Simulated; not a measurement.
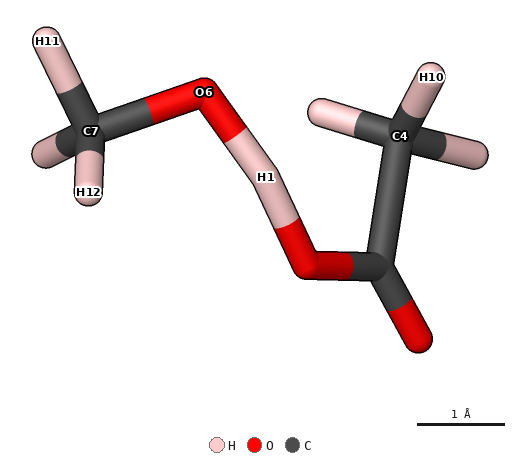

Starting structure of C₃H₇O₃ (multiplicity 2). The picture is a stick view, seen at a tilt.

Level of theory: UKS CAM-B3LYP-D4/def2-SVP.

Input file:
```yaml
crystal:
  periodic: [false, false, false]
  atoms:
    - {symbol: H, position_ang: [0.354499, -0.199904, -0.611038]}
    - {symbol: O, position_ang: [1.212542, 0.425876, -0.106992]}
    - {symbol: C, position_ang: [1.384463, 0.383581, 1.126372]}
    - {symbol: C, position_ang: [0.226721, -0.534766, 1.909689]}
    - {symbol: O, position_ang: [2.106125, 0.879515, 1.615382]}
    - {symbol: O, position_ang: [-0.697713, -0.589581, -1.082655]}
    - {symbol: C, position_ang: [-1.080122, 0.329832, -2.085426]}
    - {symbol: H, position_ang: [0.620889, -0.531485, 2.990513]}
    - {symbol: H, position_ang: [-0.647126, -0.097613, 1.695346]}
    - {symbol: H, position_ang: [0.258122, -1.549516, 1.541944]}
    - {symbol: H, position_ang: [-1.991362, -0.281720, -2.577545]}
    - {symbol: H, position_ang: [-0.304637, 0.498805, -2.805795]}
    - {symbol: H, position_ang: [-1.571452, 1.194025, -1.642464]}
basis:
  gaussian: {orbitals: def2-SVP}
magnetization: {spin_polarized: true, initial_magnetization: 1}
hamiltonian: {xc: {name: CAM-B3LYP}, dispersion: d4}
saddle:
  f_tol: 0.02
  max_steps: 40
  mode_guess:
    - [-0.5375, -0.2183, -0.4973]
    - [-0.0879, 0.1762, 0.0632]
    - [-0.1044, -0.0171, -0.0410]
    - [-0.0334, 0.0383, 0.0519]
    - [0.0725, -0.0906, -0.1450]
    - [0.4030, -0.0892, -0.0010]
    - [0.0903, -0.0084, 0.0936]
    - [0.0602, 0.0398, 0.0388]
    - [-0.0408, 0.0609, 0.1146]
    - [-0.0792, 0.0407, 0.0425]
    - [0.1538, -0.0143, 0.0113]
    - [0.0330, 0.1512, 0.0858]
    - [0.0703, -0.0690, 0.1827]
```

Command:
```bash
dft run in.yaml --threads 2 --pin off --events-out ev --progress --plain --max-ram 31744MiB --backend cpu
```

What does the optimiser find from here?

The largest move after the best rigid fit is that of H13, 0.54 Å. Largest moves by element: H 0.54 Å, O 0.34 Å, C 0.25 Å. Some distances before and after: C3–O5 1.003 → 1.204 Å, C3–C4 1.673 → 1.503 Å, H1–O6 1.217 → 1.115 Å, C4–H9 1.000 → 1.099 Å. Among the angles between lasting bonds that change: O2–H1–O6 165.4° → 154.9°, H8–C4–H9 120.0° → 109.9°, H12–C7–H13 118.4° → 109.7°. After 26 geometry steps the energy has fallen by 367.5 kJ/mol. Largest force component: 26 eV/Å at the start, 0.00085 eV/Å at the end. The run took roughly 20 core-minutes on a shared host.

History of the run:

```
step  E − E(0), kJ/mol  largest force component, eV/Å
   0              0.00                        25.5563
   1           -156.32                        17.8123
   2           -299.20                         9.6759
   3           -348.52                         2.2464
   4           -361.29                         0.7918
   5           -364.90                         0.4682
   6           -365.59                         0.4248
   7           -366.28                         0.1793
   8           -366.54                         0.1704
   9           -366.70                         0.0798
  10           -366.79                         0.0505
  11           -366.82                         0.0346
  12           -366.85                         0.0264
  13           -366.92                         0.0501
  14           -367.07                         0.0717
  15           -367.08                         0.2462
  16           -367.32                         0.0347
  17           -367.37                         0.0350
  18           -367.40                         0.0365
  19           -367.41                         0.0145
  20           -367.43                         0.0155
  21           -367.44                         0.0061
  22           -367.45                         0.0082
  23           -367.46                         0.0194
  24           -367.47                         0.0111
  25           -367.48                         0.0167
  26           -367.48                         0.0009
```

The structure at the end:

```xyz
13

H     0.5855   -0.4309   -0.8408
O     1.3613    0.2909   -0.2525
C     1.3127    0.3130    1.0749
C     0.1772   -0.4056    1.7489
O     2.1863    0.9123    1.6473
O    -0.4227   -0.7702   -1.1746
C    -1.0884    0.2459   -1.8455
H     0.3193   -0.3439    2.8337
H    -0.7814    0.0546    1.4707
H     0.1349   -1.4551    1.4273
H    -1.9044   -0.2367   -2.4142
H    -0.4435    0.7897   -2.5555
H    -1.5658    0.9629   -1.1523
```

The end point in the same view:

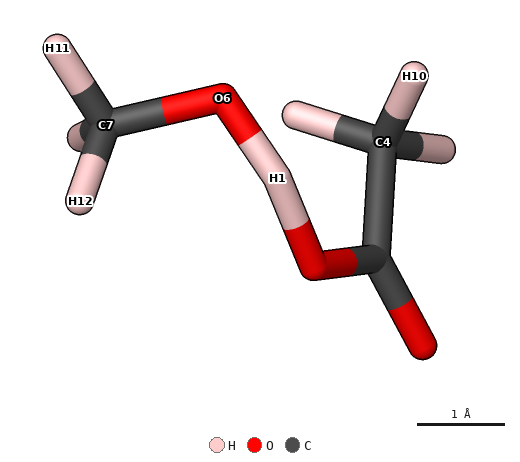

Hardware used: 2 threads of AMD EPYC 7R13. The machine was shared with other jobs. The program was a development build.
